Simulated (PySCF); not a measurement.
# C3H3HfO2 (charge +3): what the fields show

```xyz
9

Hf    0.0000    0.0000   -0.5231
O     1.2306    0.0000    0.8949
O    -1.2306    0.0000    0.8949
C     1.2191    0.0000    2.2403
C    -1.2191    0.0000    2.2403
C     0.0000    0.0000    2.9172
H     2.2184    0.0000    2.7170
H    -2.2184    0.0000    2.7170
H     0.0000    0.0000    4.0204
```

Core potentials replace the inner electrons of Hf.

All numbers below come from PySCF, RKS PBE0, Hf def2-SVP with ECP60, O def2-SVP, C def2-SVP, H def2-SVP; non-relativistic Hamiltonian with scalar-relativistic core potentials where named; density fitting.

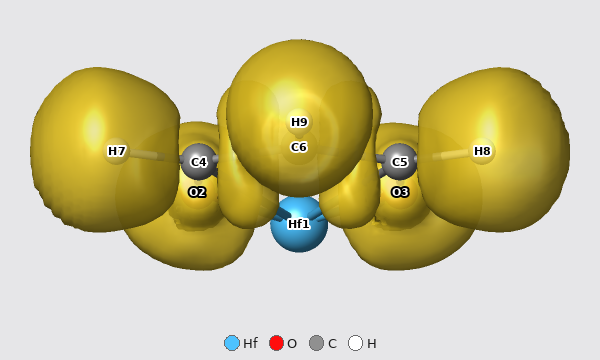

Figure 1. Isosurface of the electron localisation function at 0.75 (yellow), seen from one side. Core shells and regions of very low density are left out.

### What do the ELF domains correspond to?

The ELF exceeds this value in two regions between bonded C–C atoms (shared pairs), three regions around hydrogen nuclei and two regions on O in which the atom's valence shell and bonds are merged.


C–O (1.35 Å): the ELF peaks at about 0.90 between the atoms; a shared but strongly polarised pair. C–C (1.39 Å): the ELF peaks at about 0.95 between the atoms (localised, covalent bonding).

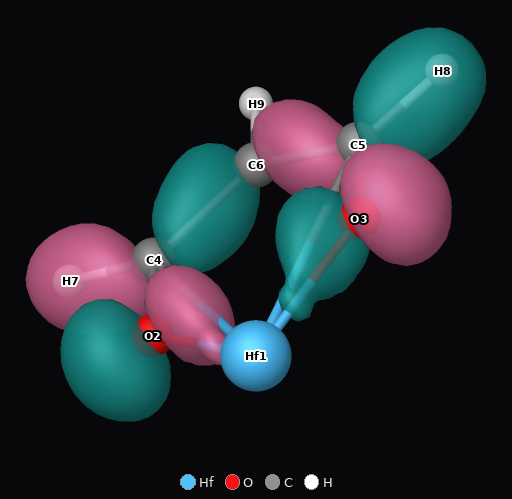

Figure 2. The HOMO−1 at ±0.2 Å⁻³ᐟ² (teal and pink are the two phases), seen at an oblique angle.

### Describe this orbital and give its energy.

By Hirshfeld shares it lies mainly on O2 (about 25 %), O3 (about 25 %), C4 (about 10 %), C5 (about 10 %), C6 (about 10 %) and Hf1 (about 10 %); it is symmetric in the molecular plane (an in-plane orbital: σ, lone-pair or in-plane π type). Its energy is −25.22 eV.

Cost: the PySCF run behind this (9 atoms in its input) took 20 s of wall time on 2 threads of Arm Neoverse V1. The host was shared with other jobs, which can slow a run.
